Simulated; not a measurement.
# Cs3Sc: a trial structure relaxed, part 2 of 4

Where does this trial cell of Cs3Sc go when cell and atoms are let free?

DFT PBE, scalar-relativistic, plane waves, PAW. Earlier steps stand in the parts before.

### Step 3. A loose first relaxation

File input.yaml:

```yaml
crystal:
  lattice:
    - [5.66531792, 0.0, 0.0]
    - [0.0, 5.66531792, 0.0]
    - [0.0, 0.0, 5.66531792]
  atoms:
    - { symbol: Cs, position: [0.0, 0.5, 0.5] }
    - { symbol: Cs, position: [0.5, 0.0, 0.5] }
    - { symbol: Cs, position: [0.5, 0.5, 0.0] }
    - { symbol: Sc, position: [0.0, 0.0, 0.0] }
basis:
  ecutwfc: 420
kpoints:
  mp_grid: { grid: [4, 4, 4] }
hamiltonian:
  xc: pbe
scf:
  occupations: { method: gaussian, width: 0.1 }
  lower_state_search: "off"
output:
  forces: true
  stress: true
  eigenvalues: true
relax:
  adjacent_minimum: "off"
  f_tol: 0.04
  max_steps: 70
  cell: { stress_tol: 0.4 }
```

Started as:

```sh
$ dft run input.yaml --threads 1 --pin off --max-ram 2048MiB --backend cpu --events-out ev --progress --plain --runs-dir out
```

Log:

```text
Warning: RAYON_NUM_THREADS=1 ignored (pool sized by the plan → 1); use --threads N
Engine: dft, aarch64-unknown-linux-gnu
Pseudopotentials: kind: paw
Pseudopotential: Cs, paw, valence charge 9, recommended cutoff 420 eV (normal), Cs.paw
Pseudopotential: Sc, paw, valence charge 11, recommended cutoff 420 eV (normal), Sc.paw
Functional definition: PBE
  parameter kappa = 0.804
  parameter beta = 0.06672455060314922
  exchange = pbe_x(kappa = kappa, mu = beta*pi^2/3)
  correlation = pbe_c(beta = beta)
Crystal: 4 atoms, lattice volume = 181.833 Å³
Basis set: ecut = 420 eV, 3575 PW (Γ), exchange–correlation on 80×80×80 points (8 copies of the dense FFT grid, shifted against one another)
Bands: 23, of which v1, the nominal top of the filled ones, is band 19 counted from 1 (18 counted from 0)
Symmetry: 48 space group operations
Space group: Pm-3m (ITA 221), of the structure as read, at distance tolerance 5.7e-5 Å
k-points: 10 of 64
Non-local potential: Cs, projectors of the file, l = 0: 3, l = 1: 2, l = 2: 2, l = 3: 2
Non-local potential: Sc, projectors of the file, l = 0: 3, l = 1: 2, l = 2: 3, l = 3: 1
PAW form: soft (Blöchl's): semilocal exchange-correlation on the pseudo side does not see the compensation charge
PAW one-centre angular grid: Cs, 194 points (default); XC on 64 Gauss nodes
PAW one-centre angular grid: Sc, 590 points (default); XC on 64 Gauss nodes
Initial density: superposition of atomic densities (neutral atoms: chi_scale 0, normalization atom), corrected by the library's trained network
Initial wavefunctions: pseudopotential atomic-orbital guess
Functional: x = pbe(κ = 0.804, μ = 0.2195149727645171), c = pbe(β = 0.06672455060314922)
SCF iter   1: F=—  HF=-19144.409845 eV  |F-HF|=—  |Δ(HF+E_count)|=         —  Δρ=8.63e-3  dr2=4.00e-1  ethr=1.77e-3  ⟨swp⟩=6.8  Hψ=2662  notcnv=0
automatic band count: the SCF goes on with 27 bands, as 23 were too few: the levels above may hold too much charge
preconditioner: auto → Kerker (q_TF=auto, 2.102 Å⁻¹)  [metal: Δε(μ)=0.035 eV  Ē_g=8.625 eV  σ=0.100 eV  W_gap=0.20  n_scr=26 (ndim 8)  ℏωp=13.5 eV  f_vac=0.000  D(μ)=10.12/eV (n_scr^D=92)]
SCF iter   2: F=—  HF=-19144.390687 eV  |F-HF|=—  |Δ(HF+E_count)|=   1.92e-2  Δρ=3.48e-3  dr2=5.79e-2  ethr=1.05e-3  ⟨swp⟩=1.8  Hψ=366  notcnv=0
SCF iter   3: F=—  HF=-19144.387716 eV  |F-HF|=—  |Δ(HF+E_count)|=   2.97e-3  Δρ=9.56e-4  dr2=3.13e-3  ethr=1.52e-4  ⟨swp⟩=1.5  Hψ=270  notcnv=0
SCF iter   4: F=—  HF=-19144.388032 eV  |F-HF|=—  |Δ(HF+E_count)|=   3.15e-4  Δρ=4.56e-4  dr2=1.19e-3  ethr=8.25e-6  ⟨swp⟩=2.0  Hψ=300  notcnv=0
SCF iter   5: F=—  HF=-19144.387983 eV  |F-HF|=—  |Δ(HF+E_count)|=   4.84e-5  Δρ=1.46e-4  dr2=1.23e-4  ethr=3.13e-6  ⟨swp⟩=1.5  Hψ=269  notcnv=0
SCF iter   6: F=—  HF=-19144.387977 eV  |F-HF|=—  |Δ(HF+E_count)|=   6.40e-6  Δρ=2.04e-5  dr2=1.92e-6  ethr=3.24e-7  ⟨swp⟩=1.5  Hψ=284  notcnv=0
SCF iter   7: F=—  HF=-19144.387926 eV  |F-HF|=—  |Δ(HF+E_count)|=   5.07e-5  Δρ=1.69e-6  dr2=1.82e-8  ethr=2.63e-10  ⟨swp⟩=6.4  Hψ=1381  notcnv=0
SCF iter   8: F=-19144.387926 eV  HF=-19144.387926 eV  |F-HF|=4.66e-10  |Δ(HF+E_count)|=   1.45e-9  Δρ=4.56e-7  dr2=1.11e-9  ethr=4.79e-11  ⟨swp⟩=2.0  Hψ=731  notcnv=0
SCF 1 converged in 8 iterations: F = -19144.387926 eV  dr2 = 1.11e-9
relax step   1: F+E_penalty+E_count = -19144.38792595 eV  Δ(F+E_penalty+E_count) = +0.000e0 eV  max|allowed force component| = 8.267e-30 eV/Å  Δτ_max = 0.0000 Å  P = +3.484 GPa  Ω = 181.833 Å³  (8 SCF iters, dr2 threshold 1.00e-7 eV, accepted)
Crystal: 4 atoms, lattice volume = 201.836 Å³
Basis set: ecut = 420 eV, 3911 PW (Γ), exchange–correlation on 80×80×80 points (8 copies of the dense FFT grid, shifted against one another)
Bands: 27, of which v1, the nominal top of the filled ones, is band 19 counted from 1 (18 counted from 0)
Initial density: handed on by an earlier stage of this run
Initial wavefunctions: those handed on with the density
iter 1 solved again at ethr=7.70e-5 eV; its pass at ethr=3.10e-3 eV (dr2=2.92e-2 eV) is discarded
SCF iter   1: F=—  HF=-19144.755124 eV  |F-HF|=—  |Δ(HF+E_count)|=         —  Δρ=2.01e-3  dr2=3.15e-2  ethr=7.70e-5  ⟨swp⟩=2.0  Hψ=1584  notcnv=0
preconditioner: auto → Kerker (q_TF=auto, 2.065 Å⁻¹)  [metal: Δε(μ)=0.089 eV  Ē_g=8.521 eV  σ=0.100 eV  W_gap=0.42  n_scr=26 (ndim 8)  ℏωp=12.8 eV  f_vac=0.000  D(μ)=9.82/eV (n_scr^D=80)]
SCF iter   2: F=—  HF=-19144.750776 eV  |F-HF|=—  |Δ(HF+E_count)|=   4.35e-3  Δρ=1.17e-3  dr2=1.10e-2  ethr=7.70e-5  ⟨swp⟩=1.0  Hψ=270  notcnv=0
SCF iter   3: F=—  HF=-19144.747851 eV  |F-HF|=—  |Δ(HF+E_count)|=   2.93e-3  Δρ=3.93e-4  dr2=6.44e-4  ethr=2.89e-5  ⟨swp⟩=2.9  Hψ=422  notcnv=0
SCF iter   4: F=—  HF=-19144.747818 eV  |F-HF|=—  |Δ(HF+E_count)|=   3.32e-5  Δρ=6.70e-5  dr2=1.27e-5  ethr=1.69e-6  ⟨swp⟩=2.8  Hψ=441  notcnv=0
SCF iter   5: F=—  HF=-19144.747795 eV  |F-HF|=—  |Δ(HF+E_count)|=   2.30e-5  Δρ=2.71e-5  dr2=3.80e-6  ethr=3.35e-8  ⟨swp⟩=2.0  Hψ=362  notcnv=0
SCF iter   6: F=-19144.747796 eV  HF=-19144.747796 eV  |F-HF|=2.66e-10  |Δ(HF+E_count)|=   9.46e-7  Δρ=7.71e-6  dr2=2.30e-7  ethr=1.05e-9  ⟨swp⟩=4.6  Hψ=1180  notcnv=0
SCF 2 converged in 6 iterations: F = -19144.747796 eV  dr2 = 2.30e-7
relax step   2: F+E_penalty+E_count = -19144.74779567 eV  Δ(F+E_penalty+E_count) = -3.599e-1 eV  max|allowed force component| = 2.817e-29 eV/Å  Δτ_max = 0.0000 Å  P = +2.359 GPa  Ω = 201.836 Å³  energy of the carried Pulay correction = -5.436e-4 eV  (6 SCF iters, dr2 threshold 4.00e-7 eV, accepted)
Crystal: 4 atoms, lattice volume = 231.708 Å³
Basis set: ecut = 420 eV, 4553 PW (Γ), exchange–correlation on 80×80×80 points (8 copies of the dense FFT grid, shifted against one another)
iter 1 solved again at ethr=4.83e-5 eV; its pass at ethr=3.10e-3 eV (dr2=1.84e-2 eV) is discarded
SCF iter   1: F=—  HF=-19145.083980 eV  |F-HF|=—  |Δ(HF+E_count)|=         —  Δρ=1.89e-3  dr2=1.97e-2  ethr=4.83e-5  ⟨swp⟩=1.7  Hψ=1642  notcnv=0
preconditioner: auto → Kerker (q_TF=auto, 2.019 Å⁻¹)  [metal: Δε(μ)=0.023 eV  Ē_g=8.489 eV  σ=0.100 eV  W_gap=0.13  n_scr=26 (ndim 8)  ℏωp=12.0 eV  f_vac=0.000  D(μ)=10.81/eV (n_scr^D=92)]
SCF iter   2: F=—  HF=-19145.080177 eV  |F-HF|=—  |Δ(HF+E_count)|=   3.80e-3  Δρ=1.20e-3  dr2=9.17e-3  ethr=4.83e-5  ⟨swp⟩=1.0  Hψ=270  notcnv=0
SCF iter   3: F=—  HF=-19145.077219 eV  |F-HF|=—  |Δ(HF+E_count)|=   2.96e-3  Δρ=3.62e-4  dr2=4.46e-4  ethr=2.41e-5  ⟨swp⟩=2.1  Hψ=394  notcnv=0
SCF iter   4: F=—  HF=-19145.077273 eV  |F-HF|=—  |Δ(HF+E_count)|=   5.38e-5  Δρ=1.77e-4  dr2=1.77e-4  ethr=1.17e-6  ⟨swp⟩=1.9  Hψ=300  notcnv=0
SCF iter   5: F=—  HF=-19145.077418 eV  |F-HF|=—  |Δ(HF+E_count)|=   1.46e-4  Δρ=4.88e-5  dr2=1.29e-5  ethr=4.65e-7  ⟨swp⟩=2.0  Hψ=358  notcnv=0
SCF iter   6: F=—  HF=-19145.077417 eV  |F-HF|=—  |Δ(HF+E_count)|=   1.03e-6  Δρ=1.55e-5  dr2=1.14e-6  ethr=3.39e-8  ⟨swp⟩=2.4  Hψ=440  notcnv=0
SCF iter   7: F=-19145.077418 eV  HF=-19145.077418 eV  |F-HF|=5.04e-8  |Δ(HF+E_count)|=   1.76e-7  Δρ=5.86e-6  dr2=1.17e-7  ethr=1.05e-9  ⟨swp⟩=6.9  Hψ=1177  notcnv=0
SCF 3 converged in 7 iterations: F = -19145.077418 eV  dr2 = 1.17e-7
relax step   3: F+E_penalty+E_count = -19145.07741752 eV  Δ(F+E_penalty+E_count) = -3.296e-1 eV  max|allowed force component| = 1.775e-30 eV/Å  Δτ_max = 0.0000 Å  P = +1.258 GPa  Ω = 231.708 Å³  energy of the carried Pulay correction = -1.258e-3 eV  (7 SCF iters, dr2 threshold 4.00e-7 eV, accepted)
Crystal: 4 atoms, lattice volume = 264.392 Å³
Basis set: ecut = 420 eV, 5185 PW (Γ), exchange–correlation on 80×80×80 points (8 copies of the dense FFT grid, shifted against one another)
iter 1 solved again at ethr=3.49e-4 eV; its pass at ethr=3.10e-3 eV (dr2=1.33e-1 eV) is discarded
SCF iter   1: F=—  HF=-19145.252913 eV  |F-HF|=—  |Δ(HF+E_count)|=         —  Δρ=4.45e-3  dr2=1.34e-1  ethr=3.49e-4  ⟨swp⟩=1.1  Hψ=1634  notcnv=0
preconditioner: auto → Kerker (q_TF=auto, 1.975 Å⁻¹)  [metal: Δε(μ)=0.008 eV  Ē_g=8.387 eV  σ=0.100 eV  W_gap=0.04  n_scr=32 (ndim 8)  ℏωp=11.2 eV  f_vac=0.000  D(μ)=12.90/eV (n_scr^D=122)]
SCF iter   2: F=—  HF=-19145.245724 eV  |F-HF|=—  |Δ(HF+E_count)|=   7.19e-3  Δρ=2.39e-3  dr2=3.89e-2  ethr=3.49e-4  ⟨swp⟩=1.0  Hψ=270  notcnv=0
SCF iter   3: F=—  HF=-19145.242069 eV  |F-HF|=—  |Δ(HF+E_count)|=   3.65e-3  Δρ=4.29e-4  dr2=1.21e-3  ethr=1.02e-4  ⟨swp⟩=1.7  Hψ=277  notcnv=0
SCF iter   4: F=—  HF=-19145.242073 eV  |F-HF|=—  |Δ(HF+E_count)|=   3.40e-6  Δρ=1.04e-4  dr2=5.42e-5  ethr=3.18e-6  ⟨swp⟩=2.3  Hψ=480  notcnv=0
SCF iter   5: F=—  HF=-19145.242520 eV  |F-HF|=—  |Δ(HF+E_count)|=   4.47e-4  Δρ=3.27e-5  dr2=5.36e-6  ethr=1.43e-7  ⟨swp⟩=2.7  Hψ=477  notcnv=0
SCF iter   6: F=—  HF=-19145.242521 eV  |F-HF|=—  |Δ(HF+E_count)|=   1.89e-6  Δρ=1.33e-5  dr2=9.40e-7  ethr=1.41e-8  ⟨swp⟩=2.4  Hψ=381  notcnv=0
SCF iter   7: F=-19145.242522 eV  HF=-19145.242522 eV  |F-HF|=6.85e-8  |Δ(HF+E_count)|=   2.09e-7  Δρ=4.36e-6  dr2=1.27e-7  ethr=1.05e-9  ⟨swp⟩=7.3  Hψ=1245  notcnv=0
SCF 4 converged in 7 iterations: F = -19145.242522 eV  dr2 = 1.27e-7
relax step   4: F+E_penalty+E_count = -19145.24252155 eV  Δ(F+E_penalty+E_count) = -1.651e-1 eV  max|allowed force component| = 1.528e-30 eV/Å  Δτ_max = 0.0000 Å  P = +0.416 GPa  Ω = 264.392 Å³  energy of the carried Pulay correction = -1.933e-3 eV  (7 SCF iters, dr2 threshold 4.00e-7 eV, accepted)
Crystal: 4 atoms, lattice volume = 284.167 Å³
Basis set: ecut = 420 eV, 5497 PW (Γ), exchange–correlation on 80×80×80 points (8 copies of the dense FFT grid, shifted against one another)
iter 1 solved again at ethr=2.18e-4 eV; its pass at ethr=3.10e-3 eV (dr2=8.27e-2 eV) is discarded
SCF iter   1: F=—  HF=-19145.273295 eV  |F-HF|=—  |Δ(HF+E_count)|=         —  Δρ=3.25e-3  dr2=8.33e-2  ethr=2.18e-4  ⟨swp⟩=1.6  Hψ=1527  notcnv=0
preconditioner: auto → Kerker (q_TF=auto, 1.951 Å⁻¹)  [metal: Δε(μ)=0.035 eV  Ē_g=8.335 eV  σ=0.100 eV  W_gap=0.19  n_scr=32 (ndim 8)  ℏωp=10.8 eV  f_vac=0.000  D(μ)=13.09/eV (n_scr^D=122)]
SCF iter   2: F=—  HF=-19145.269404 eV  |F-HF|=—  |Δ(HF+E_count)|=   3.89e-3  Δρ=1.69e-3  dr2=2.28e-2  ethr=2.18e-4  ⟨swp⟩=1.1  Hψ=271  notcnv=0
SCF iter   3: F=—  HF=-19145.267799 eV  |F-HF|=—  |Δ(HF+E_count)|=   1.61e-3  Δρ=2.12e-4  dr2=3.38e-4  ethr=6.01e-5  ⟨swp⟩=1.7  Hψ=278  notcnv=0
SCF iter   4: F=—  HF=-19145.268433 eV  |F-HF|=—  |Δ(HF+E_count)|=   6.34e-4  Δρ=6.64e-5  dr2=4.20e-5  ethr=8.89e-7  ⟨swp⟩=2.4  Hψ=413  notcnv=0
SCF iter   5: F=—  HF=-19145.268435 eV  |F-HF|=—  |Δ(HF+E_count)|=   1.24e-6  Δρ=1.43e-5  dr2=1.28e-6  ethr=1.11e-7  ⟨swp⟩=1.6  Hψ=313  notcnv=0
SCF iter   6: F=-19145.268435 eV  HF=-19145.268435 eV  |F-HF|=5.23e-8  |Δ(HF+E_count)|=   7.01e-7  Δρ=5.85e-6  dr2=2.15e-7  ethr=1.05e-9  ⟨swp⟩=7.7  Hψ=1288  notcnv=0
SCF 5 converged in 6 iterations: F = -19145.268435 eV  dr2 = 2.15e-7
relax step   5: F+E_penalty+E_count = -19145.26843525 eV  Δ(F+E_penalty+E_count) = -2.591e-2 eV  max|allowed force component| = 9.795e-30 eV/Å  Δτ_max = 0.0000 Å  P = +0.020 GPa  Ω = 284.167 Å³  energy of the carried Pulay correction = -2.296e-3 eV  (6 SCF iters, dr2 threshold 4.00e-7 eV, accepted)
Basis set: ecut = 420 eV, 5497 PW (Γ), exchange–correlation on 90×90×90 points (8 copies of the dense FFT grid, shifted against one another)
Initial wavefunctions: pseudopotential atomic-orbital guess (no wavefunctions were taken with the density)
iter 1 solved again at ethr=2.27e-5 eV; its pass at ethr=3.10e-3 eV (dr2=8.64e-3 eV) is discarded
SCF iter   1: F=—  HF=-19145.291661 eV  |F-HF|=—  |Δ(HF+E_count)|=         —  Δρ=4.31e-4  dr2=1.60e-4  ethr=2.27e-5  ⟨swp⟩=2.3  Hψ=1825  notcnv=0
eigensolver tolerance schedule: the retry pair's looser diagonalisation over-reported the residual by 53.02 of it (diagonalisation noise at 0.64 of the residual, at the tolerance the schedule requests for it); recorded, not acted on — ethr = c·dr2/N_el stays at c = 1.0e-1
preconditioner: auto → Kerker (q_TF=auto, 1.951 Å⁻¹)  [metal: Δε(μ)=0.066 eV  Ē_g=8.351 eV  σ=0.100 eV  W_gap=0.35  n_scr=32 (ndim 8)  ℏωp=10.8 eV  f_vac=0.000  D(μ)=11.83/eV (n_scr^D=92)]
SCF iter   2: F=—  HF=-19145.291799 eV  |F-HF|=—  |Δ(HF+E_count)|=   1.38e-4  Δρ=2.10e-4  dr2=1.93e-5  ethr=4.21e-7  ⟨swp⟩=2.7  Hψ=469  notcnv=0
SCF iter   3: F=—  HF=-19145.291809 eV  |F-HF|=—  |Δ(HF+E_count)|=   1.05e-5  Δρ=2.86e-5  dr2=1.08e-6  ethr=5.09e-8  ⟨swp⟩=2.0  Hψ=471  notcnv=0
SCF iter   4: F=—  HF=-19145.291771 eV  |F-HF|=—  |Δ(HF+E_count)|=   3.77e-5  Δρ=2.41e-6  dr2=2.95e-8  ethr=2.84e-9  ⟨swp⟩=3.0  Hψ=508  notcnv=0
SCF iter   5: F=—  HF=-19145.291771 eV  |F-HF|=—  |Δ(HF+E_count)|=   1.00e-8  Δρ=7.29e-7  dr2=5.59e-9  ethr=7.77e-11  ⟨swp⟩=1.5  Hψ=281  notcnv=0
SCF iter   6: F=-19145.291771 eV  HF=-19145.291771 eV  |F-HF|=1.75e-10  |Δ(HF+E_count)|=   1.19e-9  Δρ=2.49e-7  dr2=3.85e-10  ethr=6.74e-12  ⟨swp⟩=6.1  Hψ=1046  notcnv=0
SCF 6 converged in 6 iterations: F = -19145.291771 eV  dr2 = 3.85e-10
relax step   6: F+E_penalty+E_count = -19145.29177130 eV  Δ(F+E_penalty+E_count) = -2.334e-2 eV  max|allowed force component| = 1.029e-29 eV/Å  Δτ_max = 0.0000 Å  P = +0.164 GPa  Ω = 284.167 Å³  stress off target by 1.64e-1 GPa  SCF on the basis re-selected at this cell (its energy is not comparable with the rows above)  (6 SCF iters)
basis re-selected at this cell: Δ(F+E_penalty+E_count) = -2.334e-2 eV, ΔP = +0.144 GPa vs the last step (what re-selecting the basis moved, of the pressure what is left beyond the Pulay correction that the steps carried, after the strain that the cell walked since its last selection, with what the two solves' SCF thresholds leave and, on support functions, any second-order correction that the steps lacked; it is no measure of the basis error at this ecutwfc). The dense FFT grid was sized anew with the basis: this SCF ran on 45×45×45 points, the steps before it on 40×40×40, so part of this shift can come from that change (see relax.cell in the input reference). This SCF's stress stands 1.64e-1 GPa from its target on what of the cell is left free (relax.cell.stress_tol is 4.00e-1 GPa) and its largest allowed force component is 1.03e-29 eV/Å (relax.f_tol is 4.00e-2 eV/Å): within both
SCF converged after 6 iterations
Free energy (F): -19145.291771 eV
Harris-Foulkes:  -19145.291771 eV  (|F-HF|=1.75e-10)
Internal energy: -19145.232827 eV  (E = F + TS)
E sigma→0 (E₀):  -19145.262299 eV
Entropy (-TS):   -0.058944 eV (-14.736 meV/atom)
Fermi energy:    3.870165 eV
--- Per-component energies (eV) ---
  E_band       = -461.148695
  E_kinetic    = 679.812219
  E_local      = -2170.832531  (includes V_loc(G=0)·N_el)
  E_nonlocal   = 176.811889
  E_hartree    = 766.184490
  E_xc         = -620.951269
  E_vxc        = -500.155915  (∫ρ·V_xc dr)
  E_paw        = -16156.267973  (= ΣΔE_a)
  E_vpaw       = -179.153680  (= ΣTr[D̂ρ^β])
  E_aug_tail   = 0.000006  (compensation charges beyond the density's cutoff)
  E_ewald      = -1819.989658
  E_smearing   = -0.058944  (= −TS)
  E_closure    = -0.000000  (closes the sum)
  Σ components = -19145.291771   (vs F -19145.291771, Δ=0.00e0)
--- Forces (eV/Å), atoms counted from 1 ---
  atom   1  Cs     0.00000000    -0.00000000     0.00000000
  atom   2  Cs    -0.00000000    -0.00000000     0.00000000
  atom   3  Cs    -0.00000000    -0.00000000     0.00000000
  atom   4  Sc     0.00000000    -0.00000000     0.00000000
  max |Σ_I F_I| component: 1.84e-29 eV/Å
--- Stress (GPa, compression-positive) ---
        0.163708       0.000000       0.000000
        0.000000       0.163708       0.000000
        0.000000       0.000000       0.163708
  P = ⅓ Tr σ = 0.1637 GPa (1.637 kbar)
--- Band table (eV; the first three rows and the last of 10) ---
  k-point 0: bands = ["-47.3671", "-25.9666", "-25.9666", "-25.9666", "-19.4595", "-19.4067", "-19.4067", "-6.5045", "-6.5045", "-6.5045", "-6.1960", "-6.1960", "-6.1960", "-6.1001", "-6.1001", "-6.1001", "1.3940", "3.5590", "3.6471", "3.6471", "3.9851", "3.9851", "3.9851", "5.4806", "5.4806", "5.4806", "5.6889"]
  k-point 1: bands = ["-47.3671", "-25.9666", "-25.9666", "-25.9666", "-19.4528", "-19.4134", "-19.4066", "-6.4746", "-6.4746", "-6.4567", "-6.2106", "-6.2106", "-6.2019", "-6.1694", "-6.1190", "-6.1190", "1.6740", "3.4837", "3.7805", "3.8512", "4.0274", "4.0586", "4.0586", "4.6254", "5.0902", "5.0902", "5.7348"]
  k-point 2: bands = ["-47.3671", "-25.9666", "-25.9666", "-25.9666", "-19.4419", "-19.4243", "-19.4066", "-6.4359", "-6.4359", "-6.3518", "-6.2955", "-6.2384", "-6.2384", "-6.2079", "-6.1336", "-6.1336", "2.1543", "2.9914", "3.9187", "4.0729", "4.1636", "4.1636", "4.1800", "4.4303", "4.8223", "4.8223", "5.7154"]
  k-point 9: bands = ["-47.3671", "-25.9666", "-25.9666", "-25.9666", "-19.4240", "-19.4240", "-19.4240", "-6.6971", "-6.4242", "-6.4242", "-6.4242", "-6.1595", "-6.1595", "-6.0614", "-6.0614", "-6.0614", "2.3164", "3.6832", "3.6832", "3.6832", "4.2282", "4.2282", "4.6905", "4.6905", "4.6905", "5.1038", "5.1038"]
--- Relaxed structure (5 steps of the walk, 5 accepted, 1 SCFs on fresh bases) ---
  F+E_penalty+E_count = -19145.29177130 eV   max|allowed force component| = 1.029e-29 eV/Å   (the final SCF, on the basis selected at the relaxed cell)
  cell:  # Å, volume = 284.1665 Å³
    - [6.574423113458174, 1.669139285135604e-33, -5.649394503535891e-33]
    - [2.1827206036388667e-33, 6.574423113458174, 2.5679065925163143e-34]
    - [-1.79753461476142e-33, 2.5679065925163143e-34, 6.574423113458174]
  atoms:
    - { symbol: Cs, position: [-1.4164620971059643e-36, 0.49999999999999994, 0.49999999999999994] }
    - { symbol: Cs, position: [0.49999999999999994, -7.790541533950472e-36, 0.49999999999999994] }
    - { symbol: Cs, position: [0.49999999999999994, 0.49999999999999994, -2.6558664320298952e-36] }
    - { symbol: Sc, position: [-4.107740081567533e-35, 5.66584838846286e-36, 3.009981956314503e-36] }
```

Wall time 26 s (1 thread of Arm Neoverse V1, shared host); peak memory 0.47 GiB.

Step by step:

```csv
step,energy from step 1 (eV/cell),largest force component (eV/Å),pressure (GPa),volume (Å³)
1,0.0000,0.0000,3.48,181.83
2,-0.3599,0.0000,2.36,201.84
3,-0.6895,0.0000,1.26,231.71
4,-0.8546,0.0000,0.42,264.39
5,-0.8805,0.0000,0.02,284.17
6,-0.9038,0.0000,0.16,284.17
```

Step 1 is the start. Step 6 repeats the geometry before it on a plane-wave basis chosen anew for that cell, so its energy need not be comparable with the rows above.

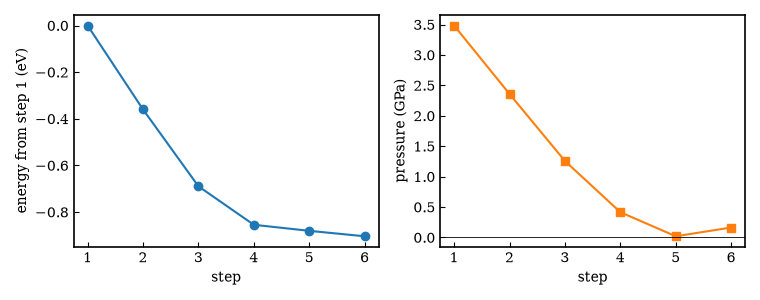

Energy and pressure along the relaxation.

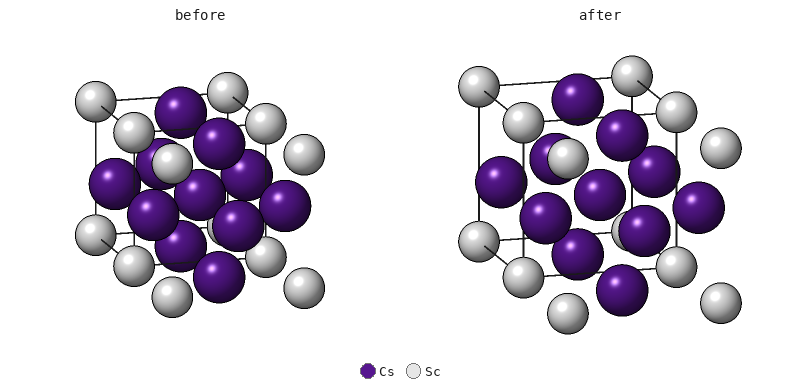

The structure before (left) and after (right) the relaxation, drawn at the same scale.

|  | before | after | change |
| --- | --- | --- | --- |
| a (Å) | 5.665 | 6.574 | +16.0 % |
| b (Å) | 5.665 | 6.574 | +16.0 % |
| c (Å) | 5.665 | 6.574 | +16.0 % |
| volume (Å³/atom) | 45.46 | 71.04 | +56.3 % |
| shortest distance (Å) | 4.006 | 4.649 | +16.0 % |
| space group (0.01 Å) | Pm-3m | Pm-3m | same |

Forces and stress were held to the start's 48 operations: a distortion of lower symmetry was not tested.

(Continued in part 3 of 4.)
